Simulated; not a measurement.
## Geometry relaxation, with input and output: BNH4ClF

- system: BNH4ClF
- method: RKS PBE-D4/def2-SVP

The input holds or restrains some coordinates. It belongs to a series of runs on one base structure; here: pulled along the bonds that form and break, towards end A. Figures and captions count atoms from 1; the log counts them from 0 in places.

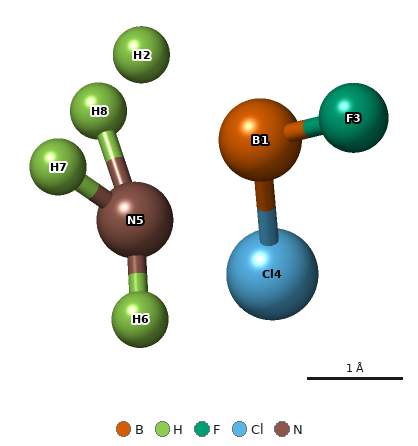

Figure 1. The starting structure (ball-and-stick view, seen at a tilt; atoms are numbered from 1 in the order of the input). Bond lengths as drawn: B–Cl 1.86 Å, B–F 1.32 Å and H–N 1.06 to 1.30 Å.

Results in brief:

- outcome: converged under the restraints of the input
- total energy: −17455.0079 eV
- mean-field energy: −17454.8901 eV
- largest force (length of the vector) at the end, held atoms and coordinates included: 0.698 eV/Å
- hardware: 1 thread of Intel Xeon (Granite Rapids), 32 GiB of memory available, shared host
- wall time: 16 s
- peak memory: 0.15 GiB

Input file:
```yaml
crystal:
  periodic: [false, false, false]
  atoms:
    - { symbol: B, position_ang: [0.0, 0.0, 0.0] }
    - { symbol: H, position_ang: [0.0, 0.0, 1.54] }
    - { symbol: F, position_ang: [1.1431, 0.0, -0.66] }
    - { symbol: Cl, position_ang: [-1.6108, 0.0, -0.93] }
    - { symbol: "N", position_ang: [-0.2369, -1.7396, 0.5833] }
    - { symbol: H, position_ang: [-0.6522, -2.4652, -0.0683] }
    - { symbol: H, position_ang: [0.0425, -2.0107, 1.5692] }
    - { symbol: H, position_ang: [-0.1212, -0.8896, 1.5631] }
basis:
  gaussian: { orbitals: def2-SVP }
hamiltonian:
  xc: pbe
  dispersion: d4
relax:
  f_tol: 0.15
  max_steps: 25
  restrain:
    - { distance: [0, 4], at: 2.75, k: 30.0 }
    - { distance: [7, 1], at: 1.86, k: 30.0 }
    - { distance: [0, 1], at: 1.19, k: 30.0 }
    - { distance: [7, 4], at: 1.06, k: 30.0 }
```

Launch command:
```bash
dft run input.yaml --threads 1 --pin off --max-ram 2048MiB --backend cpu --events-out ev --progress --plain --runs-dir out
```

The program's output:
```
The last accepted step is kept in [file] (removed where the run ends without a failure and the disk answers)
Engine: dft, x86_64-unknown-linux-gnu
Functional definition: PBE
  parameter kappa = 0.804
  parameter beta = 0.06672455060314922
  exchange = pbe_x(kappa = kappa, mu = beta*pi^2/3)
  correlation = pbe_c(beta = beta)
901 factors; their error is unknown
mean field evaluation 1: about -17442.9996 eV, gradient 6.2e1 eV
mean field evaluation 2: about -17383.4403 eV, gradient 1.4e2 eV
mean field evaluation 4: about -17450.3974 eV, gradient 1.4e1 eV
mean field evaluation 8: about -17450.7996 eV, gradient 1.4e-1 eV
mean field evaluation 16: about -17450.7577 eV, gradient 3.7e-4 eV
mean field -17450.75766019 eV, -641.3035154637 hartree, gradient 2.0e-5 eV, S^2 0.000000; 0 other end points of the search recorded, 0 dependent functions left out
the calculation of the forces begins
reference -17450.75768997 eV, -641.3035165581 hartree; 21, 21 occupied and 59, 59 virtual orbitals, 901 factors
relax step   1: F+E_penalty+E_count = -17450.89534462 eV  Δ(F+E_penalty+E_count) = +0.000e0 eV  max|allowed force component| = 5.381e0 eV/Å  E_restraint = 28.74571579 eV  max|allowed force component, restraints' pulls added| = 3.225e1 eV/Å  Δτ_max = 0.0000 Å  (29 SCF iters, accepted)
  distance B 0 - N 4 = 1.8500 Å
  distance H 7 - H 1 = 0.8981 Å
  distance B 0 - H 1 = 1.5400 Å
  distance H 7 - N 4 = 1.3023 Å
these checks for a lower state are left out or cut short: starts, cluster_reference, orbital_swaps, neighbouring_geometries, increment
901 factors; their error is unknown
mean field -17450.75332290 eV, -641.3033560711 hartree, gradient 1.2e-5 eV, S^2 0.000000; 0 other end points of the search recorded, 0 dependent functions left out
[... from here on the field's lines of each further geometry are left out, up to the last ...]
relax step   2: F+E_penalty+E_count = -17450.89363287 eV  Δ(F+E_penalty+E_count) = +1.712e-3 eV  max|allowed force component| = 4.529e0 eV/Å  E_restraint = 14.15351085 eV  max|allowed force component, restraints' pulls added| = 2.016e1 eV/Å  Δτ_max = 0.1948 Å  (35 SCF iters, accepted)
relax step   3: F+E_penalty+E_count = -17451.51093603 eV  Δ(F+E_penalty+E_count) = -6.173e-1 eV  max|allowed force component| = 5.944e0 eV/Å  E_restraint = 4.12125116 eV  max|allowed force component, restraints' pulls added| = 1.013e1 eV/Å  Δτ_max = 0.1948 Å  (35 SCF iters, accepted)
relax step   4: F+E_penalty+E_count = -17452.87559318 eV  Δ(F+E_penalty+E_count) = -1.365e0 eV  max|allowed force component| = 4.040e0 eV/Å  E_restraint = 0.41228271 eV  max|allowed force component, restraints' pulls added| = 4.040e0 eV/Å  Δτ_max = 0.1951 Å  (35 SCF iters, accepted)
relax step   5: F+E_penalty+E_count = -17454.11548480 eV  Δ(F+E_penalty+E_count) = -1.240e0 eV  max|allowed force component| = 3.722e0 eV/Å  E_restraint = 0.03704561 eV  max|allowed force component, restraints' pulls added| = 2.939e0 eV/Å  Δτ_max = 0.1933 Å  (33 SCF iters, accepted)
relax step   6: F+E_penalty+E_count = -17454.65928495 eV  Δ(F+E_penalty+E_count) = -5.438e-1 eV  max|allowed force component| = 2.163e0 eV/Å  E_restraint = 0.03022303 eV  max|allowed force component, restraints' pulls added| = 1.711e0 eV/Å  Δτ_max = 0.2000 Å  (32 SCF iters, accepted)
relax step   7: F+E_penalty+E_count = -17454.76222776 eV  Δ(F+E_penalty+E_count) = -1.029e-1 eV  max|allowed force component| = 1.302e0 eV/Å  E_restraint = 0.01526400 eV  max|allowed force component, restraints' pulls added| = 1.143e0 eV/Å  Δτ_max = 0.1604 Å  (28 SCF iters, accepted)
relax step   8: F+E_penalty+E_count = -17454.91399176 eV  Δ(F+E_penalty+E_count) = -1.518e-1 eV  max|allowed force component| = 7.559e-1 eV/Å  E_restraint = 0.01121914 eV  max|allowed force component, restraints' pulls added| = 5.921e-1 eV/Å  Δτ_max = 0.2000 Å  (33 SCF iters, accepted)
relax step   9: F+E_penalty+E_count = -17454.97687051 eV  Δ(F+E_penalty+E_count) = -6.288e-2 eV  max|allowed force component| = 7.714e-1 eV/Å  E_restraint = 0.00841947 eV  max|allowed force component, restraints' pulls added| = 3.939e-1 eV/Å  Δτ_max = 0.1999 Å  (27 SCF iters, accepted)
relax step  10: F+E_penalty+E_count = -17454.99681771 eV  Δ(F+E_penalty+E_count) = -1.995e-2 eV  max|allowed force component| = 6.936e-1 eV/Å  E_restraint = 0.00741344 eV  max|allowed force component, restraints' pulls added| = 2.935e-1 eV/Å  Δτ_max = 0.1415 Å  (26 SCF iters, accepted)
relax step  11: F+E_penalty+E_count = -17455.00347958 eV  Δ(F+E_penalty+E_count) = -6.662e-3 eV  max|allowed force component| = 6.561e-1 eV/Å  E_restraint = 0.00794662 eV  max|allowed force component, restraints' pulls added| = 1.967e-1 eV/Å  Δτ_max = 0.0566 Å  (29 SCF iters, accepted)
relax step  12: F+E_penalty+E_count = -17454.98080087 eV  Δ(F+E_penalty+E_count) = +2.268e-2 eV  max|allowed force component| = 8.320e-1 eV/Å  E_restraint = 0.01212501 eV  max|allowed force component, restraints' pulls added| = 8.320e-1 eV/Å  Δτ_max = 0.1978 Å  (28 SCF iters, rejected (line search))
the calculation of the forces begins
reference -17454.89009907 eV, -641.4553797914 hartree; 21, 21 occupied and 59, 59 virtual orbitals, 901 factors
relax step  13: F+E_penalty+E_count = -17455.00787300 eV  Δ(F+E_penalty+E_count) = -4.393e-3 eV  max|allowed force component| = 6.856e-1 eV/Å  E_restraint = 0.00750518 eV  max|allowed force component, restraints' pulls added| = 9.199e-2 eV/Å  Δτ_max = 0.0811 Å  (28 SCF iters, accepted)
```

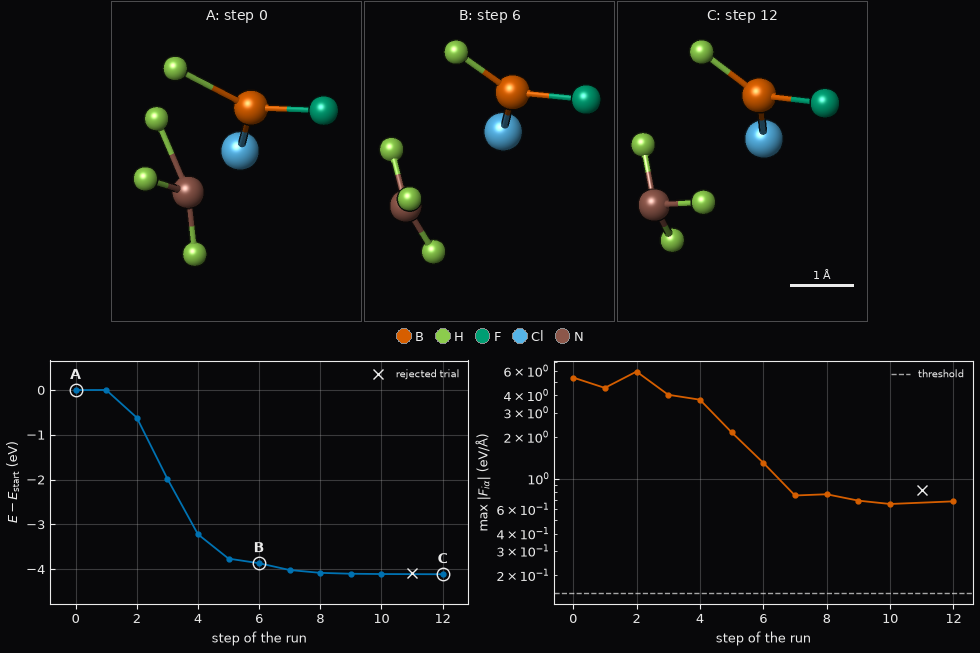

Figure 2. Frames of the restrained relaxation (ball-and-stick view, seen at a tilt) above the curves, on which the letters mark them (the first geometry is step 0 here and step 1 in the log).

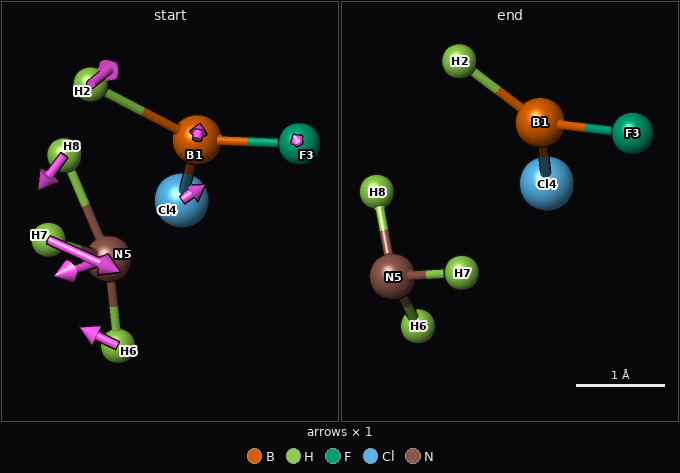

Figure 3. Before (left) and after (right) the restrained relaxation, at one scale (ball-and-stick view, seen at a tilt). The pink arrows give the displacements, at true length. The atom that moves furthest after the best rigid fit is H7 (0.96 Å). Largest moves by element: H 0.96 Å, N 0.79 Å, Cl 0.35 Å, B 0.23 Å, F 0.16 Å. Distances before and after: B1–H2 1.540 → 1.199 Å, N5–H8 1.302 → 1.041 Å, B1–Cl4 1.860 → 1.766 Å, N5–H6 1.060 → 1.027 Å. New bonds form: B1–H2 (1.54 → 1.20 Å). Among the angles that change: H6–N5–H8 160.8° → 107.7°, H7–N5–H8 56.2° → 107.5°, H6–N5–H7 120.0° → 107.9°. The energy falls by 4.113 eV in 12 geometry steps. Largest force component: 5.4 eV/Å at the start, 0.69 eV/Å at the end. The line search rejected the trial step at point 11 (counted from 0) and went back. (Atoms are counted from 1 in the order of the input.)

```
  distance B 0 - N 4 = 2.7489 Å
  distance H 7 - H 1 = 1.8671 Å
  distance B 0 - H 1 = 1.1991 Å
  distance H 7 - N 4 = 1.0409 Å
901 factors; their error is unknown
mean field -17454.89006929 eV, -641.4553786971 hartree, gradient 6.0e-6 eV, S^2 0.000000; 1 other end points of the search recorded, 0 dependent functions left out
the calculation of the forces begins
reference -17454.89009907 eV, -641.4553797914 hartree; 21, 21 occupied and 59, 59 virtual orbitals, 901 factors
Total energy: -17455.00790278 eV, -641.4597089979 hartree
Atom 0 at     0.007848     0.220101     0.002714 Å, force    -0.053056    -0.100354    -0.224483 eV/Å
Atom 1 at    -0.181572     0.511517     1.150347 Å, force     0.013321     0.314980     0.206712 eV/Å
Atom 2 at     1.241357     0.034222    -0.453736 Å, force     0.045396    -0.034435     0.010719 eV/Å
Atom 3 at    -1.327421     0.246466    -1.153264 Å, force     0.014063    -0.010157    -0.003489 eV/Å
Atom 4 at    -0.355959    -2.227544     1.199925 Å, force    -0.100522     0.496512     0.142772 eV/Å
Atom 5 at    -0.907702    -2.352910     0.343411 Å, force    -0.007536     0.015860     0.004384 eV/Å
Atom 6 at     0.636880    -2.265206     0.943748 Å, force     0.029638     0.003208    -0.020152 eV/Å
Atom 7 at    -0.548931    -1.271746     1.564154 Å, force     0.058696    -0.685613    -0.116463 eV/Å
Dipole moment:     0.027136     0.045622    -0.006493 e Å
```

Trajectory as extended XYZ (Å, eV, eV/Å), 13 frames, from step=1 to step=13:
```
8
Properties=species:S:1:pos:R:3:forces:R:3 step=1 energy=-17450.89535
B     0.0000    0.0000    0.0000   -1.4104  -5.3809   1.0541
H     0.0000    0.0000    1.5400    0.5589   3.1532  -0.2056
F     1.1431    0.0000   -0.6600    0.4815   1.3694   0.0371
Cl   -1.6108    0.0000   -0.9300    0.8648   1.3208   0.6492
N    -0.2369   -1.7396    0.5833    0.7822   0.1109  -0.7614
H    -0.6522   -2.4652   -0.0683   -0.0485   0.5436   1.4931
H     0.0425   -2.0107    1.5692    0.9077  -2.1889  -1.1883
H    -0.1212   -0.8896    1.5631   -2.1363   1.0720  -1.0782
8
Properties=species:S:1:pos:R:3:forces:R:3 step=2 energy=-17450.89363
B     0.0097    0.1103    0.0214   -0.9071  -3.4503   1.5022
H     0.0251    0.1772    1.4631    0.1463   1.5397  -1.6403
F     1.1458    0.0157   -0.6573    0.1222   1.0887   0.0809
Cl   -1.5999    0.0145   -0.9211    1.0002   1.0361   0.6677
N    -0.2468   -1.8509    0.6364    1.8120   2.8291   1.1127
H    -0.6603   -2.4811   -0.0583   -0.9151  -0.0466   1.1337
H     0.0566   -2.0535    1.5801    1.7191  -4.5287   0.4647
H    -0.1657   -1.0373    1.5331   -2.9776   1.5320  -3.3217
8
Properties=species:S:1:pos:R:3:forces:R:3 step=3 energy=-17451.51094
B     0.0246    0.2712    0.0459   -0.4729  -2.8418   0.2225
H     0.0531    0.3350    1.3523   -0.0174   1.2822  -1.5939
F     1.1436    0.0276   -0.6548   -0.4605   1.1958   0.3705
Cl   -1.5830    0.0255   -0.9102    1.2008   1.0711   0.7599
N    -0.2421   -1.9585    0.7163    1.2973   2.8747   0.6952
H    -0.6773   -2.4836   -0.0425   -0.7734   0.2911   1.0702
H     0.0908   -2.1393    1.6086    2.5613  -5.9443   2.0289
H    -0.2452   -1.1829    1.4817   -3.3352   2.0712  -3.5533
8
Properties=species:S:1:pos:R:3:forces:R:3 step=4 energy=-17452.87559
B     0.0353    0.3939    0.0367   -0.3672  -2.8715  -1.4846
H     0.0825    0.4777    1.2400   -0.1144   1.0423   0.0267
F     1.1409    0.0743   -0.6576   -0.5185   1.1772   0.3616
Cl   -1.5570    0.0659   -0.8976    1.1557   1.0426   0.7686
N    -0.2472   -2.0747    0.7946    1.5003   2.4189   2.3368
H    -0.6898   -2.4808   -0.0174   -0.5242  -0.0831   0.6191
H     0.1673   -2.3056    1.6762    1.3741  -4.0397  -0.0719
H    -0.3675   -1.2559    1.4224   -2.5058   1.3133  -2.5563
8
Properties=species:S:1:pos:R:3:forces:R:3 step=5 energy=-17454.11548
B     0.0418    0.3846   -0.0001   -0.2436  -1.5793  -0.7503
H     0.0839    0.5714    1.1966   -0.1086   0.5817  -0.1032
F     1.1647    0.1728   -0.6876   -0.3637   0.5861   0.1632
Cl   -1.5350    0.1437   -0.8953    0.8725   0.5422   0.5181
N    -0.2604   -2.1588    0.9023   -0.6478   3.7216   0.5505
H    -0.6885   -2.5139    0.0404    0.2039  -0.0708   0.9472
H     0.2424   -2.4837    1.6813    1.1787  -2.4637   0.4558
H    -0.4844   -1.2213    1.3596   -0.8914  -1.3178  -1.7814
8
Properties=species:S:1:pos:R:3:forces:R:3 step=6 energy=-17454.65929
B     0.0718    0.3448   -0.0275   -0.1397  -0.9560  -0.5315
H     0.0549    0.5178    1.1642    0.0997   0.4818   0.0668
F     1.2113    0.2646   -0.7177   -0.3769   0.2389   0.2439
Cl   -1.4839    0.1806   -0.9196    0.4877   0.2817   0.1933
N    -0.3403   -2.1622    1.0026   -0.2985   2.1632   1.2748
H    -0.7171   -2.4933    0.1179    0.3070  -0.1381   0.2662
H     0.4125   -2.5228    1.5836    0.0696  -0.6126  -0.7034
H    -0.6447   -1.2346    1.3937   -0.1489  -1.4590  -0.8101
8
Properties=species:S:1:pos:R:3:forces:R:3 step=7 energy=-17454.76223
B     0.0637    0.2888   -0.0353   -0.2664  -0.2505  -0.6646
H     0.0268    0.4631    1.1531    0.1547   0.3369   0.1334
F     1.2112    0.2387   -0.7187   -0.4147  -0.0136   0.3072
Cl   -1.4854    0.3343   -0.9651    0.6317  -0.0428   0.3226
N    -0.3686   -2.1867    1.0652    0.0275   1.3021   1.1999
H    -0.6816   -2.5233    0.1567    0.3243   0.0005   0.1442
H     0.5064   -2.4645    1.5424   -0.5198  -0.0599  -0.8999
H    -0.7081   -1.2555    1.3990    0.0626  -1.2727  -0.5427
8
Properties=species:S:1:pos:R:3:forces:R:3 step=8 energy=-17454.91399
B     0.0381    0.2589   -0.0134   -0.1076  -0.2322  -0.5879
H    -0.0171    0.4754    1.1627    0.1008   0.3589   0.2422
F     1.2061    0.1192   -0.6432   -0.2768   0.0200   0.1835
Cl   -1.4581    0.3205   -0.9920    0.3800  -0.0161   0.2007
N    -0.4054   -2.1978    1.1270    0.0590   0.3699   0.7191
H    -0.6741   -2.4450    0.1781    0.1056   0.0536  -0.1808
H     0.5785   -2.3903    1.3712   -0.3922   0.2018  -0.3791
H    -0.7034   -1.2460    1.4070    0.1314  -0.7559  -0.1976
8
Properties=species:S:1:pos:R:3:forces:R:3 step=9 energy=-17454.97687
B     0.0220    0.2362    0.0092    0.1820  -0.1251  -0.3801
H    -0.0693    0.5225    1.1701    0.0355   0.2783   0.2235
F     1.2192    0.0666   -0.5551   -0.1982  -0.0140   0.1291
Cl   -1.4075    0.2578   -1.0302    0.0307   0.0150  -0.0070
N    -0.4092   -2.2169    1.1652    0.1870   0.4555   0.2408
H    -0.7639   -2.4065    0.2214    0.0794   0.0585   0.0228
H     0.6197   -2.3269    1.1862   -0.3939   0.1033  -0.1382
H    -0.6464   -1.2380    1.4305    0.0775  -0.7714  -0.0909
8
Properties=species:S:1:pos:R:3:forces:R:3 step=10 energy=-17454.99682
B     0.0085    0.2318    0.0108   -0.2477  -0.0480  -0.2518
H    -0.1578    0.5479    1.1557    0.0396   0.2598   0.2313
F     1.2237    0.0514   -0.4803    0.2288  -0.0627  -0.0225
Cl   -1.3614    0.2342   -1.1085    0.0206  -0.0055   0.0050
N    -0.3830   -2.2248    1.1869   -0.0273   0.4777   0.1632
H    -0.8507   -2.3477    0.2822   -0.0132   0.0239  -0.0052
H     0.6264   -2.3523    1.0472   -0.0165   0.0484  -0.0457
H    -0.5411   -1.2456    1.5032    0.0157  -0.6936  -0.0745
8
Properties=species:S:1:pos:R:3:forces:R:3 step=11 energy=-17455.00348
B     0.0074    0.2250    0.0036   -0.1538  -0.0766  -0.2266
H    -0.1671    0.5226    1.1520    0.0378   0.2953   0.2182
F     1.2291    0.0375   -0.4755    0.1371  -0.0456  -0.0028
Cl   -1.3495    0.2521   -1.1287    0.0159  -0.0137  -0.0038
N    -0.3708   -2.2261    1.1931   -0.1231   0.4567   0.1699
H    -0.8661   -2.3457    0.3029   -0.0262   0.0213  -0.0090
H     0.6342   -2.3085    1.0123    0.0850   0.0188  -0.0472
H    -0.5527   -1.2620    1.5376    0.0272  -0.6561  -0.0987
8
Properties=species:S:1:pos:R:3:forces:R:3 step=12 energy=-17454.98080 accepted=F
B    -0.0006    0.2455    0.0136   -0.0785  -0.6466  -0.2310
H    -0.2367    0.5399    1.1547    0.0384   0.4612   0.0927
F     1.2416   -0.0372   -0.3763   -0.0722   0.2420  -0.0050
Cl   -1.3009    0.1920   -1.1900    0.1474   0.1517   0.0713
N    -0.3288   -2.2177    1.1909    0.1930   0.4412  -0.4763
H    -0.9736   -2.3123    0.3752    0.4697   0.0908   0.5173
H     0.6536   -2.2453    0.8258   -0.8320   0.0809   0.2729
H    -0.4900   -1.2700    1.6034    0.1341  -0.8212  -0.2419
8
Properties=species:S:1:pos:R:3:forces:R:3 step=13 energy=-17455.00787
B     0.0078    0.2201    0.0027   -0.0531  -0.1004  -0.2245
H    -0.1816    0.5115    1.1503    0.0133   0.3150   0.2067
F     1.2414    0.0342   -0.4537    0.0454  -0.0344   0.0107
Cl   -1.3274    0.2465   -1.1533    0.0141  -0.0102  -0.0035
N    -0.3560   -2.2275    1.1999   -0.1005   0.4965   0.1428
H    -0.9077   -2.3529    0.3434   -0.0075   0.0159   0.0044
H     0.6369   -2.2652    0.9437    0.0296   0.0032  -0.0202
H    -0.5489   -1.2717    1.5642    0.0587  -0.6856  -0.1165
```
